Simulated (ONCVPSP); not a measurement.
At: pseudopotential generation

- system: astatine (At, Z = 85), core [Xe] 4f14 5d10, reference valence 6s2 6p3.5 (an ion of charge +1.5), valence charge 7.
- method: ONCV potential, PBE, scalar-relativistic, made with ONCVPSP 4.0.1

What the run reported:

- outcome: ended with an error
- hardware: 1 CPU thread, shared host

What went wrong:

The generator stopped with the message “optimize: ERROR ps0norm > uunorm, code will stop”. In words: the continuity conditions at rc already need more norm inside rc than the all-electron wave has, so norm conservation cannot be met. It was at work on the s channel when it stopped.

Input file:
```
# ATOM AND REFERENCE CONFIGURATION
# atsym  z   nc   nv     iexc    psfile
  At 85.00   13    2        4      upf
#
#   n    l    f
    1    0    2.00
    2    0    2.00
    2    1    6.00
    3    0    2.00
    3    1    6.00
    3    2   10.00
    4    0    2.00
    4    1    6.00
    4    2   10.00
    4    3   14.00
    5    0    2.00
    5    1    6.00
    5    2   10.00
    6    0    2.00
    6    1    3.50
#
# PSEUDOPOTENTIAL AND OPTIMIZATION
# lmax
    2
#
#   l,   rc,      ep,       ncon, nbas, qcut
    0    1.40    0.00    4    7    4.20
    1    2.25    0.00    4    8    2.90
    2    2.30    0.21    4    7    4.90
#
# LOCAL POTENTIAL
# lloc, lpopt,  rc(5),   dvloc0
    4    3    1.05   -1.00
#
# VANDERBILT-KLEINMAN-BYLANDER PROJECTORs
# l, nproj, debl
    0    2    1.60
    1    2    2.60
    2    2    1.20
#
# MODEL CORE CHARGE
# icmod, fcfact, rcfact
    3    3.00    1.40
#
# LOG DERIVATIVE ANALYSIS
# epsh1, epsh2, depsh
   -3.00    5.00    0.02
#
# OUTPUT GRID
# rlmax, drl
    6.00    0.01
#
# TEST CONFIGURATIONS
# ncnf
    4
# nvcnf
#   n    l    f
    2
    6    0    2.00
    6    1    5.00
#
    2
    6    0    2.00
    6    1    4.00
#
    2
    6    0    2.00
    6    1    3.00
#
    2
    6    0    2.00
    6    1    4.50
#
```

Command:
```bash
oncvpsp.x < At.dat > At.out
```

Log (extracts):
```
ONCVPSP  (Optimized Norm-Conservinng Vanderbilt PSeudopotential)
scalar-relativistic version 4.0.1

#   n    l    f        energy (Ha)
    1    0    2.00    -3.5264259E+03
    2    0    2.00    -6.3971596E+02
    2    1    6.00    -5.4394562E+02
    3    0    2.00    -1.5647243E+02
    3    1    6.00    -1.2931255E+02
    3    2   10.00    -1.0293471E+02
    4    0    2.00    -3.7247918E+01
    4    1    6.00    -2.8356726E+01
    4    2   10.00    -1.8473662E+01
    4    3   14.00    -7.6620383E+00
    5    0    2.00    -7.3674734E+00
    5    1    6.00    -4.8056936E+00
    5    2   10.00    -1.9659460E+00
    6    0    2.00    -1.1928451E+00
    6    1    3.50    -6.8659479E-01

Reference configufation results
  iterations    26
  all-electron total energy (Ha)   -2.28672361D+04

Begin loop to  construct optimized pseudo wave functions
and semi-local pseudopoentials for all angular momenta

   Wellstate for l =  0  n =  7
     eigenvalue =   0.4072
     asymptotic potential =   0.9072
     half-point radius =  2.6445

Calculating optimized projector #   1

 for l=   0

    Fraction of norm inside rc  0.184964
    Optimizing pswf for qcut=   4.21 a_B^-1,  ecut=   8.85 Ha

optimize: ERROR ps0norm > uunorm, code will stop
```

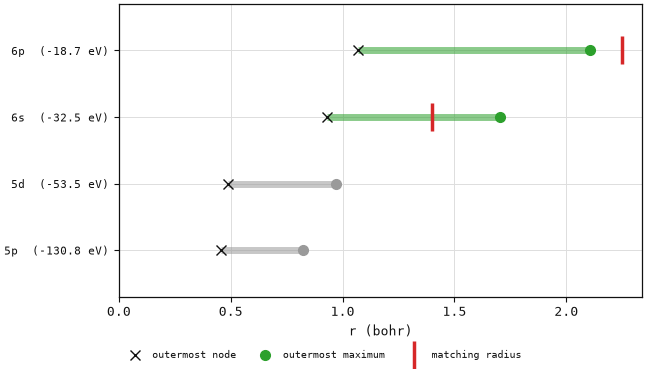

Figure 1. Outer shells of the all-electron reference atom: each bar runs from the outermost node (or the nucleus) to the outermost maximum of u(r); the tick is the radius chosen for the pseudo-wave. Shells without a tick have no pseudo-wave of their own. Levels, nodes and maxima are from ld1.x, scalar-relativistic.

- Radii against the shells: 6s: 1.40 bohr, between node and maximum; 6p: 2.25 bohr, outside the maximum.

Time and hardware: the ONCVPSP run behind this lasted 0.36 s of wall time on one thread (processor not recorded).
